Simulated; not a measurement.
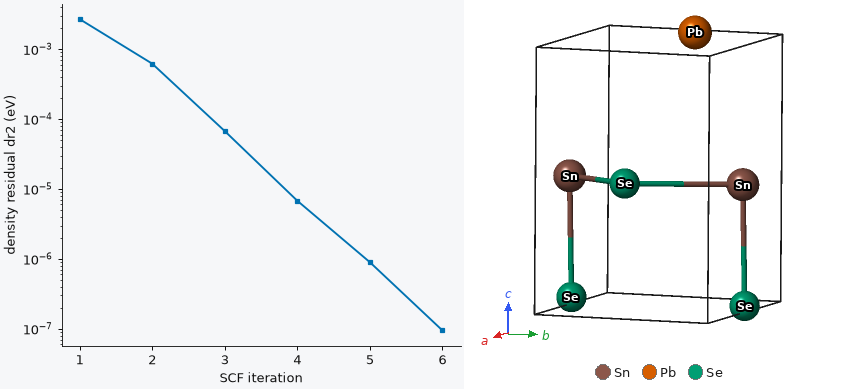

Beside the plot: the structure in its conventional cell.

The plot shows the SCF iterations of a calculation: density residual dr2. The starting density is a sum of atomic densities corrected by a trained network.

SnPbSe2 (4 atoms in the cell), run with an electronic-structure code.

```
crystal:
  lattice:
    - [4.4420314682, 0.0, -0.0206421472]
    - [0.0, 4.3618327956, 0.0]
    - [-0.0872074134, 0.0, 6.2569455578]
  atoms:
    - { symbol: Sn, position: [0.5300541807, 0.0, 0.4808476624] }
    - { symbol: Pb, position: [0.0122965059, 0.5, 0.9910354616] }
    - { symbol: Se, position: [0.9637198644, 0.5, 0.5039601553] }
    - { symbol: Se, position: [0.4939294488, 0.0, 0.0241567206] }
basis:
  ecutwfc: 420
  ecutrho_ratio: 2
kpoints:
  mp_grid: { grid: [8, 8, 6] }
hamiltonian:
  xc: pbe
scf:
  occupations: { method: gaussian, width: 0.01 }
  max_iter: 50
output:
  forces: true
  eigenvalues: true
  stress: true
```

Launched with:
```bash
dft run input.yaml --threads 1 --pin off --max-ram 3072MiB --backend cpu --events-out ev --progress --plain --runs-dir out
```

Did the calculation converge?

Answer. It converged, after 6 iterations. The residual falls at every step.

Is anything amiss with this input?

Answer. The input holds an odd setting (a density cutoff under four times that of the waves). The SCF closed; whether the result suffers can't be told from this run alone.

Timing: the run behind this (4 atoms in its input) needed 21 s (wall time) on one thread of Intel Xeon 6975P-C (Granite Rapids), with a peak memory of 0.65 GiB. The host was shared, so the time is rough. The program was a development build.
